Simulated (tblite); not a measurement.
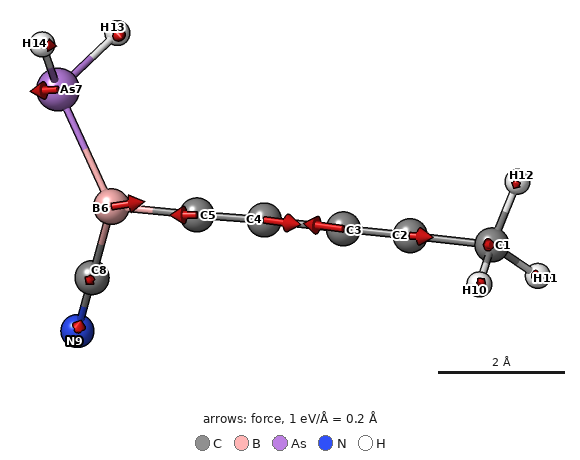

Starting geometry of C6H5AsBN with the computed forces as red arrows. A ball-and-stick model, seen at a tilt.

Computed with tblite 0.8.0, GFN2-xTB geometry optimisation, gas phase. 

Q: Is this structure relaxed? If not, where do the atoms go?

A: It isn't relaxed: the largest force vector, on C3, is 3.75 eV/Å. The final displacements have little in common with the starting forces (cosine between the two patterns 0.12). H13 moves most after the best rigid fit: 1.55 Å. By element the largest moves are H 1.55 Å, As 0.67 Å, N 0.41 Å, C 0.29 Å, B 0.28 Å. Among the contacts that change: C3–C4 1.430 → 1.349 Å, C5–B6 1.555 → 1.479 Å, As7–H13 1.556 → 1.502 Å, As7–H14 1.550 → 1.504 Å. Bond angles that change, for instance: B6–As7–H14 111.7° → 94.1°, H13–As7–H14 107.9° → 90.9°, B6–As7–H13 110.0° → 93.9°. Over 120 geometry steps the energy falls by 124.1 kJ/mol. Cost: 0.88 s on 1 thread of Arm Neoverse V1 (shared host).
